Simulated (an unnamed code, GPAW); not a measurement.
# Ballistic transport through CN in line between two Pd chains, from relaxation to T(E), part 2 of 4

Aim: the conductance of CN in line between two Pd chains after relaxation, and whether geometry, basis or functional moves it most.

GPAW 26.7.0 and the unnamed code; unnamed-code plane waves; relaxation of the junction with the lead ends held; PAW set soft_1 (the session's first sound run).

So far. Step 2 (Relaxation): The relaxation lowered the energy of the cell by 0.450 eV.

## 3. Plane waves, PBE

Plane waves give the reference curve, free of the bias of atom-centred orbitals.

This step: unnamed-code plane waves; Landauer transmission by layers, zero bias; PAW set soft_1 (unnamed code).

Contents of input.yaml:

```yaml
crystal:
  lattice:
    - [9.0, 0.0, 0.0]
    - [0.0, 9.0, 0.0]
    - [0.0, 0.0, 42.3729]
  atoms:
    - { symbol: Pd, position: [0.5, 0.5, 0.029499987] }
    - { symbol: Pd, position: [0.5, 0.5, 0.0884999611] }
    - { symbol: Pd, position: [0.5, 0.5, 0.1474999351] }
    - { symbol: Pd, position: [0.5, 0.5, 0.2064999091] }
    - { symbol: Pd, position: [0.5, 0.5, 0.2654998832] }
    - { symbol: Pd, position: [0.5, 0.5, 0.3244998572] }
    - { symbol: Pd, position: [0.5065268898, 0.4488600871, 0.383413803] }
    - { symbol: Pd, position: [0.4883961628, 0.5769040141, 0.4385797711] }
    - { symbol: C, position: [0.4952594663, 0.5149129122, 0.4823038145] }
    - { symbol: "N", position: [0.4965494665, 0.495192655, 0.5098944188] }
    - { symbol: Pd, position: [0.4923399986, 0.4681227998, 0.5576557108] }
    - { symbol: Pd, position: [0.5120183363, 0.5341859438, 0.6163000708] }
    - { symbol: Pd, position: [0.5, 0.5, 0.6755001428] }
    - { symbol: Pd, position: [0.5, 0.5, 0.7345001168] }
    - { symbol: Pd, position: [0.5, 0.5, 0.7935000909] }
    - { symbol: Pd, position: [0.5, 0.5, 0.8525000649] }
    - { symbol: Pd, position: [0.5, 0.5, 0.9115000389] }
    - { symbol: Pd, position: [0.5, 0.5, 0.970500013] }
kpoints:
  mp_grid: { grid: [1, 1, 2] }
hamiltonian:
  xc: pbe
  pseudopotentials: { kind: paw, paw: { folder: soft_1 } }
scf:
  occupations: { method: fermi_dirac, width: 0.1 }
output:
  transmission:
    leads: [[0, 1]]
    e_range: [-2, 2]
    de: 0.025
    kmesh: [1, 1]
    reduced_basis: true
  write_potential: true
  write_density: true
  volumetric_format: npy
  elf: true
```

The run is started by

```bash
$ dft run input.yaml --threads 4 --pin off --max-ram 8192MiB --backend cpu --events-out ev --progress --plain --runs-dir out
```

Numbers of over 12 decimals in the logs are rounded to 6 here.

Log:

```text
[...]
Crystal: 18 atoms, lattice volume = 3432.205 Å³
Basis set: ecut = 420 eV, 67081 PW (Γ)
Bands: 179, of which v1, the nominal top of the filled ones, is band 149 counted from 1 (148 counted from 0)
Symmetry: 1 space group operations
[...]
k-points: 2
[...]
SCF iter   1: F=—  HF=-112183.419163 eV  |F-HF|=—  |Δ(HF+E_count)|=         —  Δρ=5.13e-2  dr2=1.58e2  ethr=3.10e-3  ⟨swp⟩=11.0  Hψ=1797  notcnv=0
[...]
SCF iter  17: F=-112161.452614 eV  HF=-112161.452614 eV  |F-HF|=9.17e-9  |Δ(HF+E_count)|=   7.16e-9  Δρ=4.63e-7  dr2=1.27e-8  ethr=3.37e-11  ⟨swp⟩=29.0  Hψ=1304  notcnv=0
SCF 1 converged in 17 iterations: F = -112161.452614 eV  dr2 = 1.27e-8
[...]
transmission: 54 of 324 steps passed
transmission: 108 of 324 steps passed
[...]
transmission: 324 of 324 steps passed
WARN: The output density's exchange-correlation potential varies sharply where the density is thin. Do not read a vacuum level from v_tot or v_xc, or from such a field of the output density. On a cell that repeats whose density bears no net charge and no dipole along the vacuum's axis use v_es (v_loc + v_h of the components); under efield.dipole_correction with no amplitude use v_es + v_field, which holds any externa [...]
SCF converged after 17 iterations
Free energy (F): -112161.452614 eV
[...]
Internal energy: -112159.772674 eV  (E = F + TS)
E sigma→0 (E₀):  -112160.612644 eV
Entropy (-TS):   -1.679941 eV (-93.330 meV/atom)
Fermi energy:    -3.567544 eV
[...]
--- Band table (eV) ---
  k-point 0: bands = [... 145 lower, -3.6942, -3.6405, -3.5996, -3.5508, -3.5284, -3.5004, -3.4640, -3.4633, ... 26 higher]
  k-point 1: bands = [... 145 lower, -3.6551, -3.6303, -3.6096, -3.5694, -3.5588, -3.5116, -3.4644, -3.4588, ... 26 higher]
--- Transmission ---
  basis      : 717 plane waves across, 54 finite elements along
  points     : 1, standing for a mesh of 1 x 1
  filling    : by the input's occupations and mesh, since the crystals that have channels conduct as metals do. If one of these is a semiconductor, that mesh has misplaced its level
  energies   : 161 from -2.000000 to 2.000000 eV about the Fermi level, 0.025000 eV apart; the leads are filled to 0.000000 eV, and channels, transmission and decay are at 0.000000 eV
  crystal 0  : Pd1, at the sites [0, 1], period 2.5000 Å, over 30.00 Å; its Hamiltonian steps by up to 1.9 meV
    offset         : up to 0.0000 Å between an atom of the period and one for which it stands
    filled         : 11.3 meV under the level at which it is neutral
    channels       : 4.000000e0 a spin
    conductance    : 3.8154e14 S/m² at 300 K; may be off by some 0.0 % by where its bands' edges are placed, 0.2 % from the distance to neutral
  junction   : crystal 0 to crystal 0, 0.70 to 40.57 Å
    transmission   : 7.658592e-1 a spin
    error estimate : 2.537633e-4 a spin from the reduction of the transverse basis, at the most 3.336496e-3 at -1.025000 eV
    conductance    : 7.2095e13 S/m² at 300 K (7.2096e13 on every other energy)
    error estimate : 0.0 % from the energy spacing and 0.0 % from band edges of the leads and from resonances (wavevectors taken as independent; lower de), 0.1 % from the reduction of the transverse basis, 1.7 % from the steps of its leads' Hamiltonians or their offsets (lay more layers), 5.1 % from the distance to neutral
    resistance     : 1.1248e-2 Ω µm² beyond half of each lead's own
```

Elapsed: 1.8 min, on 4 threads of Intel Xeon Platinum 8488C (Sapphire Rapids), shared host; peak memory 5.4 GiB.

Reading the cycles: dr2 is the Hartree energy of the density residual (eV), the measure of convergence; HF is the Harris–Foulkes estimate of the energy, which meets the free energy F at convergence.

This step gave:

```yaml
free_energy: -112161.4526 eV
lead_level: 0 eV from the Fermi level
transmission_at_the_fermi_level_one_spin: 0.7659
open_channels_of_the_lead_at_the_fermi_level_one_spin: 4
step_of_the_potential_along_the_lead: 1.9 meV
offset_of_the_lead: 0 Å
filling_of_the_lead_less_its_bulk_value_in_size: 11.3 meV
conductance: 0.7537 G₀
```

One spin. Transmission, zone mean against energy, zero at the Fermi level:

```tsv
energy (eV)	transmission, zone mean
-2.000	0.411
-1.800	0.891
-1.600	1.35
-1.400	1.39
-1.200	1.56
-1.025	1.81
-1.000	1.79
-0.800	1.14
-0.600	1.05
-0.550	1.65
-0.400	1.37
-0.250	1.65
-0.200	1.46
0.000	0.766
0.200	0.0882
0.400	0.0398
0.600	0.0294
0.800	0.0260
1.000	0.0250
1.200	0.0252
1.400	0.0260
1.600	0.0274
1.800	0.0293
2.000	0.0319
```

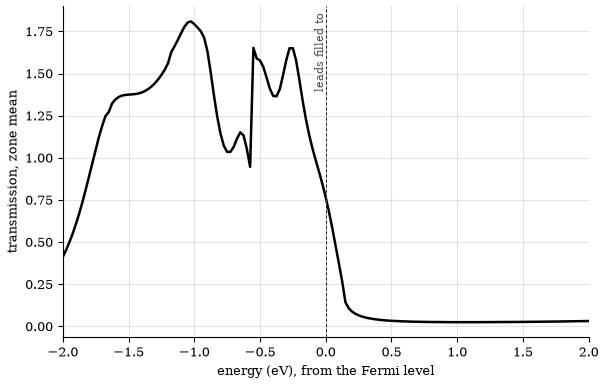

Transmission, zone mean against energy.

One spin. Open channels, zone mean against energy, zero at the Fermi level:

```tsv
energy (eV)	open channels, zone mean
-2.0000	3
-1.7500	3
-1.5000	3
-1.2500	3
-1.0000	5
-0.7500	5
-0.5000	4
-0.2500	4
0.0000	4
0.2500	1
0.5000	1
0.7500	1
1.0000	1
1.2500	1
1.5000	1
1.7500	1
2.0000	1
```

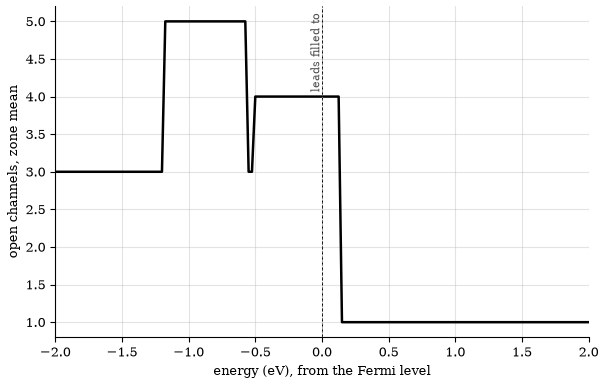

Open channels, zone mean, plotted against energy.

Crystal 0, spin -, k parallel (0, 0); distinct values, listed up to 1.5 1/Å. Table of Im kz of the slowest decaying states by energy, zero at the Fermi level:

```tsv
energy (eV)	decay 1 (Å⁻¹)	decay 2 (Å⁻¹)	decay 3 (Å⁻¹)	decay 4 (Å⁻¹)
-2.0000	0.728	0.819	0.820	1.35
-1.7500	0.666	0.703	0.704	1.33
-1.5000	0.542	0.543	0.596	1.30
-1.2500	0.244	0.246	0.515	1.28
-1.0000	0.419	1.25	1.26	1.37
-0.7500	0.291	1.23	1.23	1.34
-0.5000	0.264	0.264	1.20	1.21
-0.2500	0.519	0.519	1.18	1.18
0.0000	0.655	1.15	1.15	1.26
0.2500	0.118	0.118	0.142	0.751
0.5000	0.205	0.205	0.266	0.824
0.7500	0.255	0.256	0.347	0.883
1.0000	0.289	0.289	0.411	0.932
1.2500	0.311	0.311	0.464	0.974
1.5000	0.324	0.324	0.509	0.957
1.7500	0.330	0.330	0.548	0.921
2.0000	0.327	0.328	0.582	0.884
```

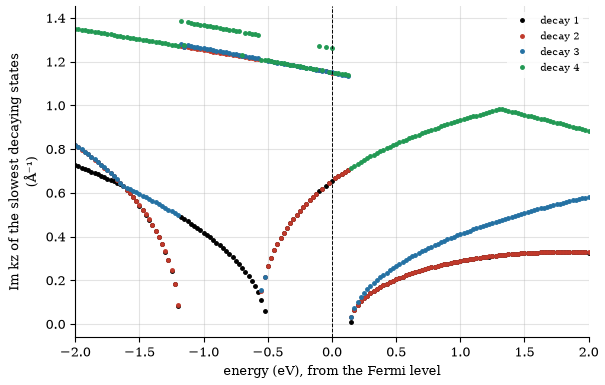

Im kz of the slowest decaying states, plotted against energy.

Crystal 0, spin -, k parallel (0, 0). Re kz of states that move upwards against energy, zero at the Fermi level:

```tsv
energy (eV)	channel 1 (Å⁻¹)	channel 2 (Å⁻¹)	channel 3 (Å⁻¹)	channel 4 (Å⁻¹)	channel 5 (Å⁻¹)
-2.000	-0.781	-0.781	0.603	-	-
-1.500	-0.616	-0.616	0.689	-	-
-1.000	-0.470	-0.470	0.484	0.485	0.783
-0.500	-0.325	-0.325	0.0744	0.899	-
0.000	-0.141	-0.141	0.425	1.08	-
0.500	0.584	-	-	-	-
1.000	0.695	-	-	-	-
1.500	0.781	-	-	-	-
2.000	0.852	-	-	-	-
```

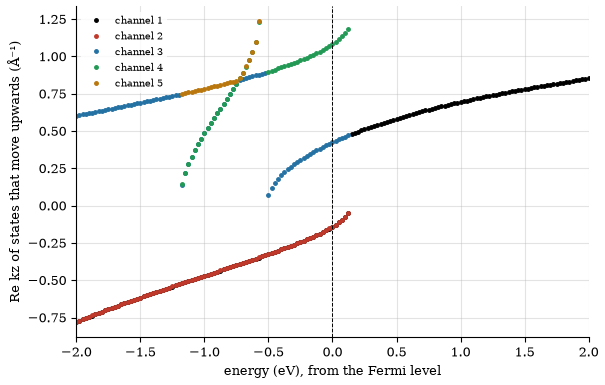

Re kz of states that move upwards against energy.

The electrostatic potential energy of an electron (with the applied field's), less the Fermi level, planar mean oscillates, so the rows of the table below give means over windows of 2.5 Å about each position, cut where the curve ends. Its first 14 maxima inside the range that stand out by 2 % of the span (Å: eV): 2.5: 5.04, 5.0: 5.04, 7.5: 5.04, 10.0: 5.04, 12.5: 5.05, 15.0: 5.03, 17.5: 4.88, 19.7: 5.23, 21.0: 5.13, 22.4: 5.37, 24.9: 5.00, 27.4: 5.08, 29.9: 5.04, 32.4: 5.04. Its first 14 minima: 1.2: 3.38, 3.7: 3.38, 6.2: 3.38, 8.7: 3.38, 11.2: 3.38, 13.7: 3.38, 16.2: 3.35, 18.5: 3.52, 20.5: 4.57, 21.6: 4.75, 23.7: 3.46, 26.0: 3.37, 28.7: 3.40, 31.2: 3.36.

Electrostatic potential energy of an electron (with the applied field's), less the Fermi level, planar mean against z; means over each step:

```tsv
z (Å)	electrostatic potential energy of an electron (with the applied field's), less the Fermi level, planar mean (eV)
1.25	4.26
3.75	4.26
6.25	4.26
8.75	4.26
11.25	4.26
13.75	4.26
16.25	4.21
18.75	4.38
21.25	4.93
23.75	4.35
26.25	4.26
28.75	4.28
31.25	4.25
33.75	4.26
36.25	4.26
38.75	4.26
41.25	4.17
```

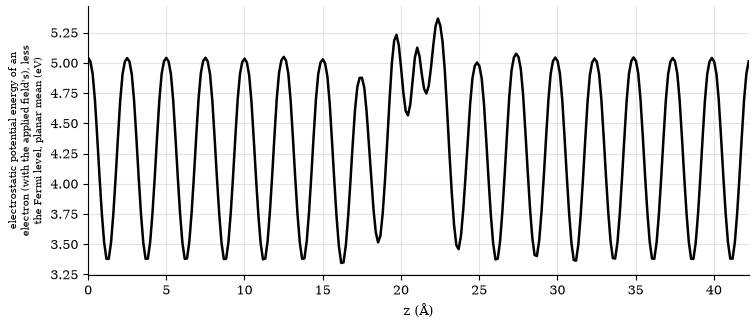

Electrostatic potential energy of an electron (with the applied field's), less the Fermi level, planar mean against z.

The valence density, planar mean oscillates, so the rows of the table below give means over windows of 2.5 Å about each position, cut where the curve ends. Its first 14 maxima inside the range that stand out by 2 % of the span (Å: e/Å³): 1.2: 0.213, 3.7: 0.213, 6.2: 0.213, 8.7: 0.213, 11.2: 0.213, 13.7: 0.213, 16.2: 0.213, 18.5: 0.215, 21.5: 0.0590, 23.7: 0.213, 26.0: 0.213, 28.7: 0.213, 31.2: 0.213, 33.7: 0.213. Its first 14 minima: 2.5: 0.0148, 5.0: 0.0148, 7.5: 0.0148, 10.0: 0.0148, 12.5: 0.0149, 15.0: 0.0148, 17.4: 0.0164, 19.7: 0.0259, 22.5: 0.0176, 24.9: 0.0141, 27.4: 0.0148, 29.9: 0.0148, 32.4: 0.0148, 34.9: 0.0148.

Table of valence density, planar mean by z; means over each step:

```tsv
z (Å)	valence density, planar mean (e/Å³)
1.25	0.0889
3.75	0.0889
6.25	0.0889
8.75	0.0889
11.25	0.0889
13.75	0.0889
16.25	0.0893
18.75	0.0919
21.25	0.0423
23.75	0.0884
26.25	0.0889
28.75	0.0889
31.25	0.0888
33.75	0.0889
36.25	0.0889
38.75	0.0889
41.25	0.0979
```

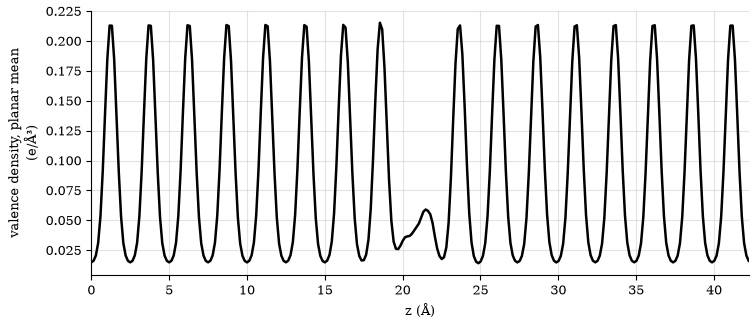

Valence density, planar mean against z.

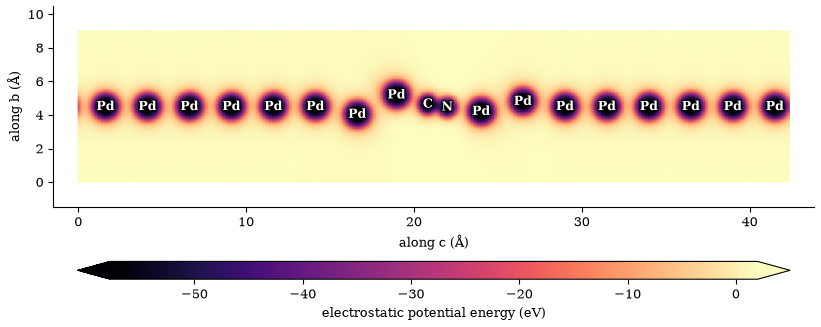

Electrostatic potential energy in the cb plane at fractional x = 0.492, with atoms of Pd and C and N within 0.2 Å of it. With pseudopotentials it is smooth inside the atoms' cores, unlike the true potential.

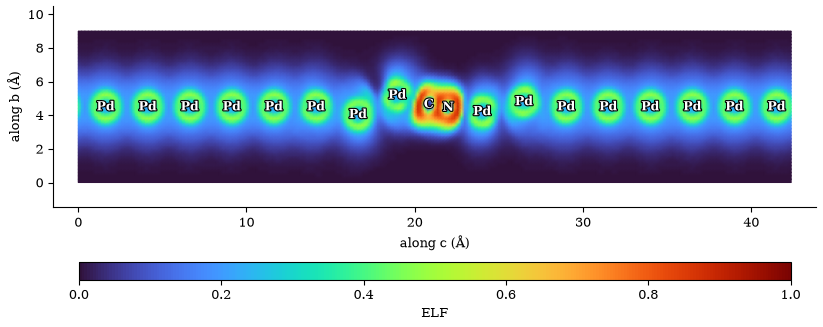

ELF in the cb plane at fractional x = 0.492, with atoms of Pd and C and N within 0.2 Å of it. It is the smooth field of the valence electrons, not physical close to the nuclei.

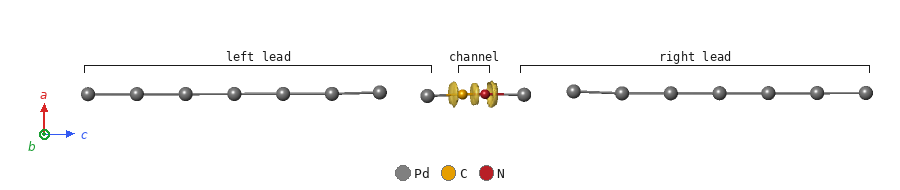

Surface of ELF = 0.81.

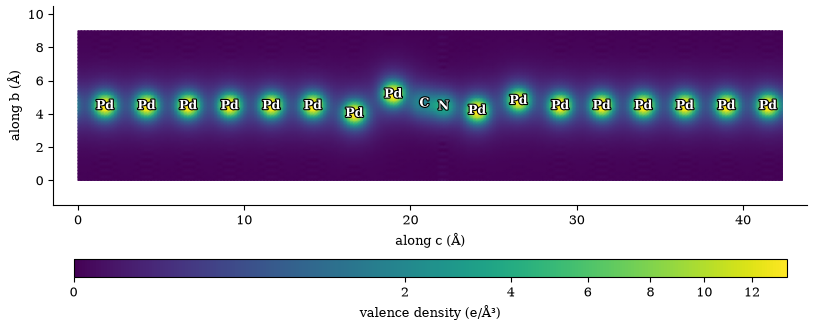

Valence density in the cb plane at fractional x = 0.492, with atoms of Pd and C and N within 0.2 Å of it. It is the smooth field of the valence electrons, not physical close to the nuclei. The colour scale is stretched toward low values.

The largest of the program's own error estimates on the conductance is 5.1 %. T at the Fermi level is 0.766 of 4 open channels a spin.

[end of part 2 of 4]

[Logs are printed without paths, hosts, clocks, repeated set-up lines and the standing remarks that a program may print on its own settings, such as how far it seeks lower states.]

[Hosts, paths, dates, database ids (printed as entryN), source tags and the programs' standing remarks are cut or masked in the printed files.]
